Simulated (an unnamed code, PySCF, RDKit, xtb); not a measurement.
**Which structure has the formula B2SiH5ClO?**

Given the formula B2SiH5ClO and nothing else, which arrangement of the atoms is the most stable in the gas at 298.15 K, and what are its properties?

The funnel: GFN2-xTB relaxations, single points with a density functional, relaxations at r2SCAN-D4/def2-SVP, harmonic vibrations, and a last energy at a higher level. All values are calculated.

7 further runs of the same task are left out: 7 set aside as unsound or not needed.

### Step 1. Drawing up candidates

All bonding patterns within simple valence rules are listed by program: one Lewis structure each, at most two rings and one unusual centre or charged pair. O–O, O–halogen and N–halogen bonds and N–N–N chains are not drawn. That gives 22 candidates.

c007 B[Si](B)(O)Cl; c011 BOB([SiH3])Cl; c045 OB[SiH2]BCl; c094 BO[Si@H](B)Cl; c106 BB(O)[SiH2]Cl; c132 [SiH3]BOBCl; c210 O[SiH2]BBCl; c217 BB(Cl)[SiH2]O; c264 B[SiH2]OBCl; c266 BB[Si@H](O)Cl; c304 B[SiH2]B(O)Cl; c373 B[Si@H](O)BCl; c400 BO[SiH2]BCl; c402 B[Si@H](Cl)BO; c448 BBO[SiH2]Cl; c481 [SiH3]OBBCl; c554 BB(Cl)O[SiH3]; c579 BOB[SiH2]Cl; c583 OBB[SiH2]Cl; c658 OB([SiH3])BCl; c869 OB(Cl)B[SiH3]; c918 OBB([SiH3])Cl.

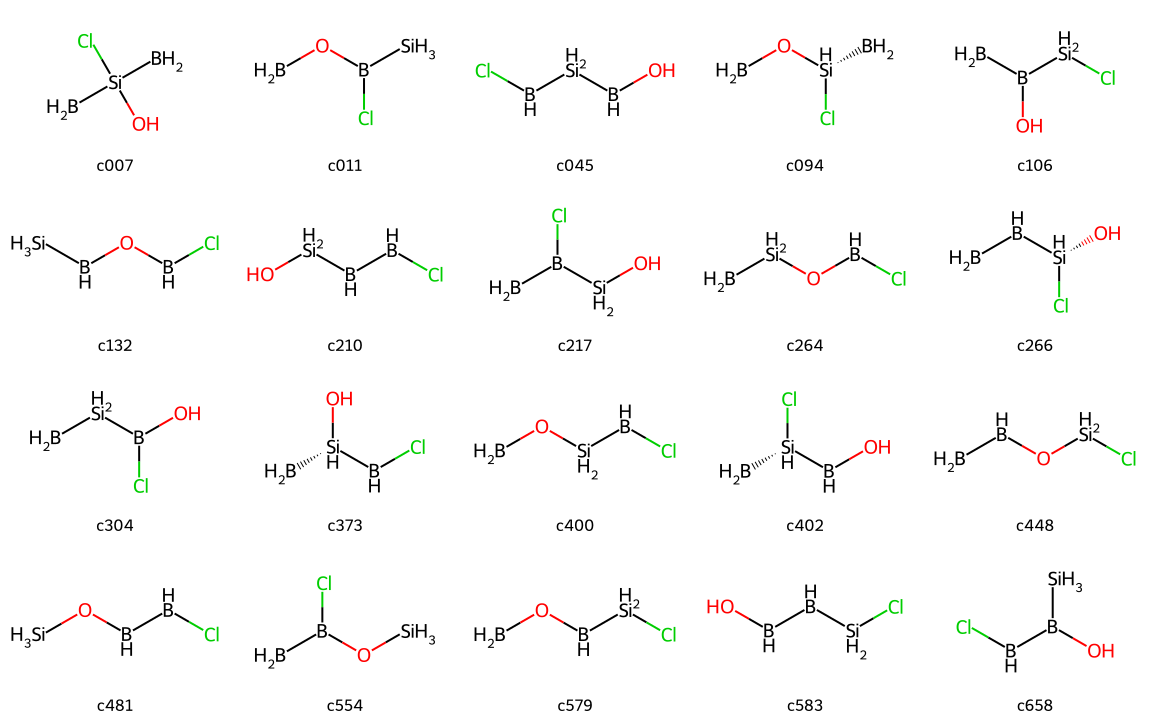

Structural formulas of the candidates (the first 20).

Candidates are built by distance geometry, with a force field where one applies, in up to four conformers (letters a to d). 15 starts with atoms placed at random are added, to find patterns that the rules miss.

### Step 2. Search with GFN2-xTB

All 68 starts are relaxed the same way. One of them, c007a (enumerated, embedded by distance geometry and UFF), in full:

start.xyz reads:

```xyz
10
c007a
B      0.393208    -2.460249     0.427855
B     -1.859523    -2.474986     2.667933
Cl    -2.431170    -0.840259    -0.128145
O     -0.339257     0.020440     1.985619
Si    -1.046584    -1.395538     1.297428
H      0.795110    -2.037957    -0.609262
H      1.089127    -3.059308     1.100525
H     -1.143012    -3.117516     3.381249
H     -2.934157    -2.094160     3.063169
H     -0.031542     0.512462     1.241833
```

Started as:

```
$ xtb start.xyz --gfn 2 --opt
```

Standard output (excerpt; [...] marks lines left out):

```text
* xtb version 6.7.1
[...]
          :  # basis functions                  37          :
[...]
          :  # electrons                        28          :
[...]
          :  Hamiltonian                  GFN2-xTB          :
[...]
          :  net charge                          0          :
          :  unpaired electrons                  0          :
[...]
   *** convergence criteria satisfied after 16 iterations ***
[...]
   *** GEOMETRY OPTIMIZATION CONVERGED AFTER 61 ITERATIONS ***
[...]
   *** convergence criteria satisfied after 3 iterations ***
[...]
         ::                     SUMMARY                     ::
         :::::::::::::::::::::::::::::::::::::::::::::::::::::
         :: total energy             -15.408877214331 Eh    ::
         :: gradient norm              0.000933217439 Eh/a0 ::
         :: HOMO-LUMO gap              1.489757357766 eV    ::
         ::.................................................::
         :: SCC energy               -15.504482980589 Eh    ::
         :: -> isotropic ES            0.078699891082 Eh    ::
         :: -> anisotropic ES          0.000274465703 Eh    ::
         :: -> anisotropic XC         -0.005382440368 Eh    ::
         :: -> dispersion             -0.006426818176 Eh    ::
         :: repulsion energy           0.095605766258 Eh    ::
         :: add. restraining           0.000000000000 Eh    ::
         :: total charge              -0.000000000000 e     ::
         :::::::::::::::::::::::::::::::::::::::::::::::::::::
[...]
        14        2.0000           -0.3567043              -9.7064 (HOMO)
        15                         -0.3019567              -8.2167 (LUMO)
[...]
          | TOTAL ENERGY              -15.408877214331 Eh   |
          | GRADIENT NORM               0.000933217439 Eh/α |
          | HOMO-LUMO GAP               1.489757357766 eV   |
           -------------------------------------------------
[...]
```

### Step 3. Distinct minima at GFN2-xTB

67 of the 68 relaxations converged; 5 ended on a minimum already found. 62 distinct structures remain, the lowest 22 here:

| label | start | SMILES after | spin | energy (kcal/mol) | note |
| --- | --- | --- | --- | --- | --- |
| c264b | drawn and random | [BH]1[O][SiH2][BH2][Cl]1 ‡ | singlet | 0.0 | bonds changed |
| c579b | drawn | BOB[SiH2]Cl | singlet | 0.7 |  |
| c579c | drawn | BOB[SiH2]Cl | singlet | 1.1 |  |
| c094a | drawn | BO[Si@H](B)Cl | singlet | 10.5 |  |
| c448b | drawn | BBO[SiH2]Cl | singlet | 10.6 |  |
| c448a | drawn | BBO[SiH2]Cl | singlet | 10.7 |  |
| c094b | drawn | BO[Si@H](B)Cl | singlet | 11.0 |  |
| c094c | drawn | BO[Si@H](B)Cl | singlet | 11.0 |  |
| c132a | drawn | [SiH3]BOBCl | singlet | 11.1 |  |
| c011a | drawn | BOB([SiH3])Cl | singlet | 11.8 |  |
| c264a | drawn | B[SiH2]OBCl | singlet | 12.4 |  |
| c264d | drawn | B[SiH2]OBCl | singlet | 12.5 |  |
| c264c | drawn | B[SiH2]OBCl | singlet | 12.6 |  |
| c481a | drawn | [SiH3]OBBCl | singlet | 13.4 |  |
| c481b | drawn | [SiH3]OBBCl | singlet | 13.4 |  |
| c400a | drawn | BO[SiH2]BCl | singlet | 13.6 |  |
| c554a | drawn | BB(Cl)O[SiH3] | singlet | 14.2 |  |
| c400c | drawn | BO[SiH2]BCl | singlet | 14.8 |  |
| c386 | random | [BH3][Cl][BH][O][SiH] ‡ | singlet | 29.0 |  |
| c266b | drawn | BB[Si@H](O)Cl | singlet | 52.5 |  |
| c266a | drawn | BB[Si@H](O)Cl | singlet | 54.4 |  |
| c007a | drawn | [BH2][Si]1([OH])[BH2][Cl]1 ‡ | singlet | 54.7 | bonds changed |

‡ marks the bonded skeleton alone, with all bonds drawn single: no Lewis structure was assigned that passes a check against the bond lengths.

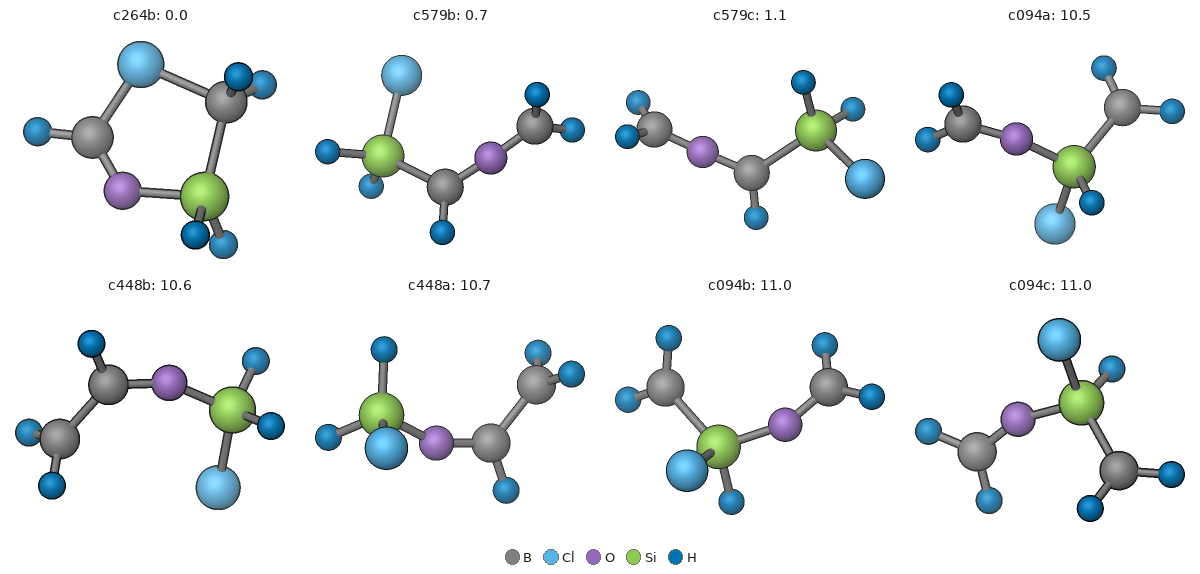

The 8 lowest minima that did not fall apart, with their GFN2-xTB energies in kcal/mol.

### Step 4. Screening with a density functional

A choice of the minima (the low ones first, few conformers of a pattern, up to a cap) and the lowest that fell apart get a single point at r2SCAN-D4/def2-SVP on the tight-binding geometry, and one at HF/STO-3G for comparison. The lowest singlets are also tried as triplets at the same geometry (label ending in t). Within 30 kcal/mol but not screened, among others: c094c, c264c, c386. The first, c264b:

input.yaml reads:

```yaml
crystal:
  periodic: [false, false, false]
  atoms:
    - {symbol: B, position_ang: [-0.268761, -0.130645, -0.373325]}
    - {symbol: B, position_ang: [-1.269006, -2.542510, -1.650842]}
    - {symbol: Cl, position_ang: [0.263670, -1.607640, -1.581344]}
    - {symbol: O, position_ang: [-2.237356, -2.062551, -0.963293]}
    - {symbol: Si, position_ang: [-2.157486, -0.618582, -0.002024]}
    - {symbol: H, position_ang: [-0.089163, 0.850775, -1.017487]}
    - {symbol: H, position_ang: [0.490864, -0.211140, 0.535750]}
    - {symbol: H, position_ang: [-3.332041, 0.052722, -0.584238]}
    - {symbol: H, position_ang: [-2.643469, -1.211095, 1.255979]}
    - {symbol: H, position_ang: [-1.283892, -3.509952, -2.305066]}
basis:
  gaussian:
    orbitals: def2-SVP
hamiltonian:
  xc: {name: r2SCAN}
  dispersion: d4
scf:
  lower_state_search: off
output: {orbitals: {seedname: orbitals}}
```

Started as:

```
$ dft run input.yaml --threads 2 --pin off --max-ram 4350MiB --events-out events.jsonl --progress --plain --runs-dir runs
```

Standard output (excerpt; [...] marks lines left out):

```text
Warning: RAYON_NUM_THREADS=2 ignored (pool sized by the plan → 2); use --threads N
Functional definition: r2SCAN
  name "r2SCAN"
[...]
1132 factors; their error is unknown
[...]
mean field -23870.99670729 eV, -877.2429486501 hartree, gradient 7.0e-6 eV, S^2 0.000000; 0 other end points of the search recorded, 0 dependent functions left out
reference -23870.99671789 eV, -877.2429490399 hartree; 27, 27 occupied and 76, 76 virtual orbitals, 1132 factors
Total energy: -23871.05731684 eV, -877.2451760102 hartree
Checks for a lower state left out: stability, starts, cluster_reference, orbital_swaps, neighbouring_geometries, increment
```

It took 0.99 s on 2 threads of Intel Xeon 6975P-C (Granite Rapids), shared host.

Relative energies in kcal/mol, each column from its lowest structure that stays in one piece:

| label | SMILES | spin | GFN2-xTB | HF/STO-3G | r2SCAN-D4/def2-SVP |
| --- | --- | --- | --- | --- | --- |
| c011a | BOB([SiH3])Cl | singlet | 11.8 | 0.7 | 0.0 |
| c132a | [SiH3]BOBCl | singlet | 11.1 | 2.6 | 0.8 |
| c579b | BOB[SiH2]Cl | singlet | 0.7 | 0.0 | 4.7 |
| c579c | BOB[SiH2]Cl | singlet | 1.1 | 1.4 | 6.6 |
| c264b | [BH]1[O][SiH2][BH2][Cl]1 ‡ | singlet | 0.0 | 17.6 | 7.7 |
| c554a | BB(Cl)O[SiH3] | singlet | 14.2 | 31.9 | 15.7 |
| c264d | B[SiH2]OBCl | singlet | 12.5 | 26.8 | 16.9 |
| c264a | B[SiH2]OBCl | singlet | 12.4 | 27.1 | 17.0 |
| c448b | BBO[SiH2]Cl | singlet | 10.6 | 34.1 | 17.8 |
| c400a | BO[SiH2]BCl | singlet | 13.6 | 37.6 | 18.6 |
| c481a | [SiH3]OBBCl | singlet | 13.4 | 38.4 | 19.3 |
| c481b | [SiH3]OBBCl | singlet | 13.4 | 38.4 | 19.4 |
| c400c | BO[SiH2]BCl | singlet | 14.8 | 36.8 | 19.6 |
| c094a | BO[Si@H](B)Cl | singlet | 10.5 | 30.5 | 19.8 |
| c448a | BBO[SiH2]Cl | singlet | 10.7 | 36.7 | 20.4 |
| c094b | BO[Si@H](B)Cl | singlet | 11.0 | 30.6 | 20.8 |
| c649 | [BH2][BH][O][SiH].[ClH] ‡ | singlet | 80.4 | 118.2 | 87.9 |
| c132at | [SiH3]BOBCl | triplet | – | – | 91.6 |
| c579bt | BOB[SiH2]Cl | triplet | – | – | 96.7 |
| c011at | BOB([SiH3])Cl | triplet | – | – | 110.1 |

‡ marks the bonded skeleton alone, with all bonds drawn single: no Lewis structure was assigned that passes a check against the bond lengths.

Measured from c011a, GFN2-xTB misplaces c094b by 22 kcal/mol against r2SCAN-D4/def2-SVP, so minima dropped on its energies alone could hide the lowest isomer.

### Step 5. A second chance for lost patterns

Some ordinary bonding patterns rearranged or fell apart under GFN2-xTB. Their starts are relaxed at r2SCAN-D4/def2-SVP instead (label ending in r). The first, c007ar:

input.yaml reads:

```yaml
crystal:
  periodic: [false, false, false]
  atoms:
    - symbol: B
      position_ang: [0.393208, -2.460249, 0.427855]
    - symbol: B
      position_ang: [-1.859523, -2.474986, 2.667933]
    - symbol: Cl
      position_ang: [-2.431170, -0.840259, -0.128145]
    - symbol: O
      position_ang: [-0.339257, 0.020440, 1.985619]
    - symbol: Si
      position_ang: [-1.046584, -1.395538, 1.297428]
    - symbol: H
      position_ang: [0.795110, -2.037957, -0.609262]
    - symbol: H
      position_ang: [1.089127, -3.059308, 1.100525]
    - symbol: H
      position_ang: [-1.143012, -3.117516, 3.381249]
    - symbol: H
      position_ang: [-2.934157, -2.094160, 3.063169]
    - symbol: H
      position_ang: [-0.031542, 0.512462, 1.241833]
basis:
  gaussian: {orbitals: def2-SVP}
hamiltonian: {xc: {name: r2SCAN}, dispersion: d4}
scf: {lower_state_search: "off"}
relax: {f_tol: 0.01}
output: {orbitals: {seedname: orbitals}}
```

Started as:

```
$ dft run input.yaml --threads 2 --pin off --max-ram 4350MiB --events-out events.jsonl --progress --plain --runs-dir runs
```

Standard output (excerpt; [...] marks lines left out):

```text
Warning: RAYON_NUM_THREADS=2 ignored (pool sized by the plan → 2); use --threads N
[...]
Functional definition: r2SCAN
  name "r2SCAN"
[...]
1132 factors; their error is unknown
[...]
mean field -23868.14632720 eV, -877.1381991139 hartree, gradient 6.1e-6 eV, S^2 0.000000; 0 other end points of the search recorded, 0 dependent functions left out
[...]
reference -23868.14633768 eV, -877.1381994991 hartree; 27, 27 occupied and 76, 76 virtual orbitals, 1132 factors
[...]
Atom 6 at     0.741904    -3.327434     0.456771 Å, force     0.003694     0.001713     0.001565 eV/Å
Atom 7 at    -1.744586    -3.391593     3.036226 Å, force     0.002460     0.000687     0.002335 eV/Å
Atom 8 at    -2.949207    -1.682559     2.872709 Å, force    -0.002880    -0.000320    -0.000416 eV/Å
Atom 9 at     0.199785     0.865674     1.416214 Å, force     0.001047    -0.001651    -0.000234 eV/Å
Dipole moment:     0.355934     0.383138     0.009807 e Å
Checks for a lower state left out: stability, starts, cluster_reference, orbital_swaps, neighbouring_geometries, increment
```

It took 58 s on 2 threads of Intel Xeon 6975P-C (Granite Rapids), shared host.

Energies at r2SCAN-D4/def2-SVP after that relaxation, from the lowest structure of the screen (which was not relaxed at this level):

| label | SMILES | spin | energy (kcal/mol) |
| --- | --- | --- | --- |
| c007ar | [BH2][Si]1([OH])[BH2][Cl]1 ‡ | singlet | 50.4 |

‡ marks the bonded skeleton alone, with all bonds drawn single: no Lewis structure was assigned that passes a check against the bond lengths.

(Part 1 of 3 ends here.)
